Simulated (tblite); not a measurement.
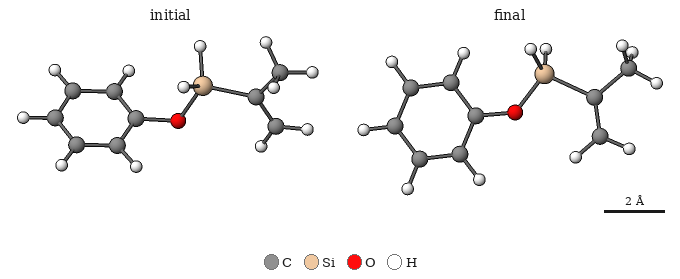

The structure of C₉H₁₂OSi before (left) and after (right) a relaxation, at one scale.

A ball-and-stick model, seen at a tilt.

Theory: GFN2-xTB geometry optimisation, gas phase (tblite 0.8.0). 

Question: Summarise the run.

Answer: The largest move after the best rigid fit is that of an H atom, 1.99 Å. Largest moves by element: H 1.99 Å, C 1.16 Å, O 0.87 Å, Si 0.40 Å. Among the contacts that change: O–Si 1.747 → 1.625 Å, C–O 1.413 → 1.348 Å, C–Si 1.832 → 1.879 Å, C–H 1.135 → 1.089 Å. Among the angles between lasting bonds that change: Si–O–C 113.8° → 132.8°, C–Si–O 113.3° → 103.7°, C–C–H 103.0° → 110.0°. Among other motions, torsion angles change about C–O by about 85°, C–C by about 30°. Over 237 geometry steps the energy falls by 16.3 kcal/mol.

The GFN2-xTB geometry optimisation behind this (23 atoms in its input) took 2.7 s (wall time) on one thread of Arm Neoverse V1, with a peak memory of 0.18 GiB. The host was shared, so the time is rough.
